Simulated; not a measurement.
# H6Si2: molecular dynamics, part 2 of 2

The plan is to follow the molecule's vibrations and see whether its bonds hold. The start is relaxed first. Runs: 250 steps of 0.25 fs at constant energy (fourth-order Milne integrator), with velocities drawn for 50 K; 250 steps of 0.25 fs under a Langevin thermostat, set from 500 K to 10 K by a schedule. SMILES of the start: [SiH3][SiH3].

RKS B3LYP-D4/cc-pVDZ. Earlier steps stand in the parts before.

## 10. The log goes on: dynamics from the last frame of an earlier run

Output, continued, cut to the lines that bear on the results:

```text
md step   172: t =    43.00 fs  T =   472.1 K (target 214.6 K)  F+E_penalty+E_count = -15853.53599506 eV  E_kin = 0.488191 eV  (21 SCF iters)
[...]
md step   191: t =    47.75 fs  T =   521.1 K (target 165.1 K)  F+E_penalty+E_count = -15853.63219812 eV  E_kin = 0.538881 eV  (19 SCF iters)
[...]
md step   210: t =    52.50 fs  T =   382.9 K (target 115.6 K)  F+E_penalty+E_count = -15853.63897542 eV  E_kin = 0.395975 eV  (19 SCF iters)
[...]
md step   229: t =    57.25 fs  T =   223.7 K (target 66.0 K)  F+E_penalty+E_count = -15853.59128100 eV  E_kin = 0.231307 eV  (19 SCF iters)
[...]
md step   248: t =    62.00 fs  T =   206.9 K (target 16.5 K)  F+E_penalty+E_count = -15853.66644953 eV  E_kin = 0.213903 eV  (19 SCF iters)
md step   249: t =    62.25 fs  T =   201.1 K (target 13.9 K)  F+E_penalty+E_count = -15853.66531002 eV  E_kin = 0.207904 eV  (19 SCF iters)
[...]
md step   250: t =    62.50 fs  T =   196.6 K (target 11.3 K)  F+E_penalty+E_count = -15853.66494722 eV  E_kin = 0.203284 eV  (21 SCF iters)
Total energy: -15853.66521738 eV, -582.6114507383 hartree
Atom 0 at     0.159677    -0.095026    -0.168262 Å, force    -1.750874     0.535243     1.171893 eV/Å
Atom 1 at     0.183941     0.269405     2.244713 Å, force    -0.923199    -0.335389     0.433986 eV/Å
Atom 2 at    -1.225549     0.503890     2.920739 Å, force     0.892954    -0.257617    -0.773307 eV/Å
Atom 3 at     0.739102    -0.985550     2.882204 Å, force    -0.066755     0.147983    -0.123134 eV/Å
Atom 4 at     0.996261     1.398588     2.776515 Å, force     0.216271     0.170349    -0.252303 eV/Å
Atom 5 at     1.467681    -0.016736    -0.726725 Å, force     1.335763    -0.137970    -0.496650 eV/Å
Atom 6 at    -0.659464     0.998413    -0.816074 Å, force     0.087486    -0.204117     0.083441 eV/Å
Atom 7 at    -0.532185    -1.408961    -0.406000 Å, force     0.208352     0.081518    -0.043927 eV/Å
Dipole moment:     0.053446    -0.016868    -0.121349 e Å
```

Wall time 4.2 min (1 thread of Intel Xeon 6975P-C (Granite Rapids), shared host); peak memory 0.14 GiB.

## 11. Frames and traces

The trajectory, every 18 steps (energies from step 0):

| time (fs) | T (K) | potential energy change (meV/atom) |
| --- | --- | --- |
| 0.0 | 438 | 0.0 |
| 4.5 | 184 | 48.4 |
| 9.0 | 522 | 11.8 |
| 13.5 | 388 | 34.3 |
| 18.0 | 365 | 57.6 |
| 22.5 | 435 | 33.5 |
| 27.0 | 406 | 68.0 |
| 31.5 | 646 | 30.8 |
| 36.0 | 465 | 53.4 |
| 40.5 | 485 | 35.8 |
| 45.0 | 536 | 33.7 |
| 49.5 | 371 | 34.8 |
| 54.0 | 321 | 23.2 |
| 58.5 | 236 | 28.1 |
| 62.5 | 197 | 23.4 |

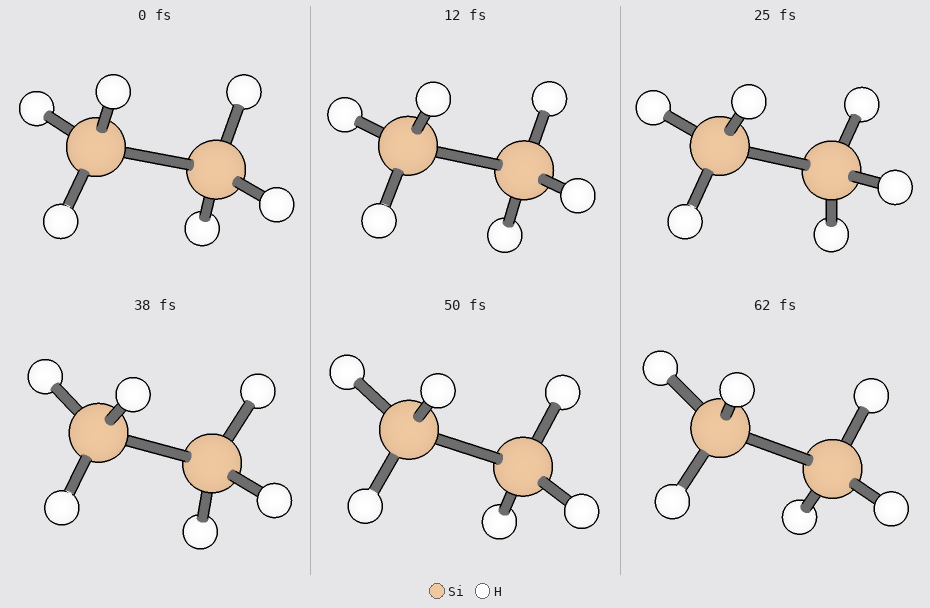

Six frames of the run, seen from a chosen angle. Sticks join atoms within a bonding distance in each frame.

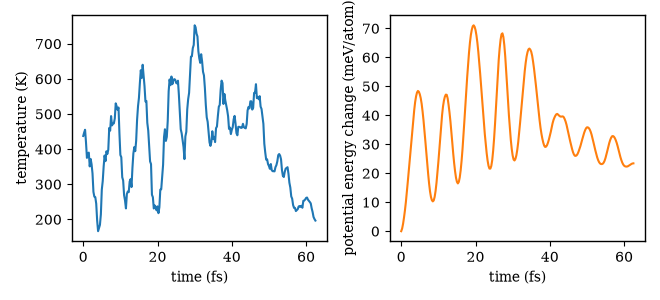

Traces against time; each panel has its own scale.

## 12. Positions and forces

Positions (Å) and forces (eV/Å):

```xyz
8
time_fs=7.8 T=468 dE=0.1101
Si   -0.011   -0.014   -0.075    0.812    0.403    1.013
Si    0.007    0.022    2.297   -0.184    0.152    0.337
H    -1.413   -0.244    2.860    0.762    0.279   -0.188
H     0.941   -1.026    2.862   -0.202    0.114   -0.139
H     0.589    1.377    2.734   -0.439   -0.493   -0.061
H     1.431    0.310   -0.428   -0.431   -0.122   -0.204
H    -0.922    1.080   -0.504   -0.122   -0.064   -0.315
H    -0.381   -1.380   -0.474   -0.196   -0.269   -0.443
8
time_fs=15.5 T=625 dE=0.1361
Si   -0.022   -0.019   -0.051   -1.585    0.035    0.279
Si    0.013    0.044    2.289   -0.366   -0.184    0.134
H    -1.271   -0.157    3.058    0.070    0.336   -0.243
H     0.866   -1.043    2.790    0.436   -0.429    0.070
H     0.729    1.305    2.597   -0.087    0.344    0.273
H     1.327    0.412   -0.348    0.844    0.094   -0.537
H    -1.037    0.986   -0.603    0.435   -0.329    0.138
H    -0.411   -1.385   -0.542    0.252    0.132   -0.113
8
time_fs=23.5 T=582 dE=0.1805
Si   -0.016   -0.028   -0.033   -0.077    0.696   -1.610
Si    0.045    0.054    2.259    0.421   -0.624    1.076
H    -1.197   -0.088    3.076   -0.238    0.270   -0.227
H     0.876   -1.098    2.809    0.000    0.303   -0.319
H     0.777    1.325    2.563   -0.121    0.049    0.108
H     1.368    0.525   -0.460   -0.652   -0.451    0.161
H    -1.049    0.897   -0.695    0.374   -0.122    0.505
H    -0.340   -1.319   -0.731    0.292   -0.121    0.305
8
time_fs=31.2 T=658 dE=0.2253
Si    0.010   -0.041   -0.057   -0.674    0.272   -0.764
Si    0.061    0.082    2.262   -0.661    0.959    0.832
H    -1.347    0.276    2.956    1.143   -0.352   -0.499
H     0.916   -0.983    2.865   -0.247   -0.255    0.012
H     0.875    1.346    2.511   -0.339   -0.209   -0.028
H     1.330    0.369   -0.488    1.045    0.183   -0.147
H    -0.867    0.935   -0.816   -0.110   -0.113    0.501
H    -0.228   -1.347   -0.701   -0.157   -0.485    0.093
8
time_fs=39.0 T=493 dE=0.2336
Si    0.047   -0.054   -0.090    1.245   -0.367   -0.953
Si    0.086    0.136    2.279    1.538   -0.362   -0.853
H    -1.247    0.294    2.782   -1.017    0.060    0.671
H     0.895   -1.008    2.884   -0.540    0.191   -0.183
H     0.946    1.325    2.515   -0.118    0.316    0.184
H     1.544    0.137   -0.574   -1.086    0.039    0.424
H    -0.791    0.973   -0.877    0.233   -0.533    0.502
H    -0.208   -1.499   -0.558   -0.255    0.657    0.208
8
time_fs=47.0 T=549 dE=0.2080
Si    0.105   -0.062   -0.133   -1.517   -0.366    0.835
Si    0.125    0.194    2.275   -1.392   -0.310   -0.319
H    -1.364    0.315    2.880    1.506    0.050   -0.535
H     0.731   -1.069    2.817    0.015    0.161    0.075
H     1.005    1.366    2.558   -0.113    0.073    0.255
H     1.458   -0.001   -0.566    1.440    0.339   -0.523
H    -0.781    0.933   -0.843    0.221   -0.097    0.111
H    -0.326   -1.455   -0.512   -0.160    0.151    0.103
8
time_fs=54.8 T=347 dE=0.1947
Si    0.136   -0.075   -0.155    0.703    0.024    0.233
Si    0.156    0.240    2.267    1.077   -0.036   -0.947
H    -1.129    0.415    2.881   -1.226    0.186    0.258
H     0.640   -1.080    2.785    0.314    0.152    0.147
H     0.975    1.454    2.696   -0.031   -0.540   -0.164
H     1.617   -0.034   -0.725   -1.250   -0.013    0.440
H    -0.746    0.926   -0.829    0.174    0.177   -0.063
H    -0.507   -1.403   -0.470    0.240    0.050    0.095
8
time_fs=62.5 T=197 dE=0.1874
Si    0.160   -0.095   -0.168   -1.751    0.535    1.172
Si    0.184    0.269    2.245   -0.923   -0.335    0.434
H    -1.226    0.504    2.921    0.893   -0.258   -0.773
H     0.739   -0.986    2.882   -0.067    0.148   -0.123
H     0.996    1.399    2.776    0.216    0.170   -0.252
H     1.468   -0.017   -0.727    1.336   -0.138   -0.497
H    -0.659    0.998   -0.816    0.087   -0.204    0.083
H    -0.532   -1.409   -0.406    0.208    0.082   -0.044
```

Reading of run 2. Under a schedule from 500 to 10 K over 62 fs, the atoms average 237 K over the last tenth of the run. Such a rate, of order 10^16 K/s, is far beyond any furnace or quench, and the atoms lag the set-point. The bonds all hold.

## 13. What came out

This closing draws on all 2 parts.

| quantity | value |
| --- | --- |
| relaxation of the start | 6 moves, 0.217 eV lower |
| run 1: length | 250 steps of 0.25 fs |
| run 1: temperature, first and last step | 50 and 18 K |
| run 1: temperature, second half | mean 26 K, from 12 to 44 K |
| run 1: potential energy, second half | +2 meV/atom from this run's first step |
| run 1: largest change of the total energy | 0.00 meV/atom |
| run 1: bonds formed or broken | 0 |
| run 2: length | 250 steps of 0.25 fs |
| run 2: temperature, first and last step | 438 and 197 K |
| run 2: temperature, second half | mean 414 K, from 197 to 670 K |
| run 2: potential energy, second half | +34 meV/atom from this run's first step |
| run 2: bonds formed or broken | 0 |

Mean temperatures of the second halves: 26 K, 414 K. No bond formed or broke in any run. A run of 62 fs with 8 atoms shows the motion but fixes no equilibrium value. The nuclei move classically, without zero-point motion, which matters most for hydrogen.
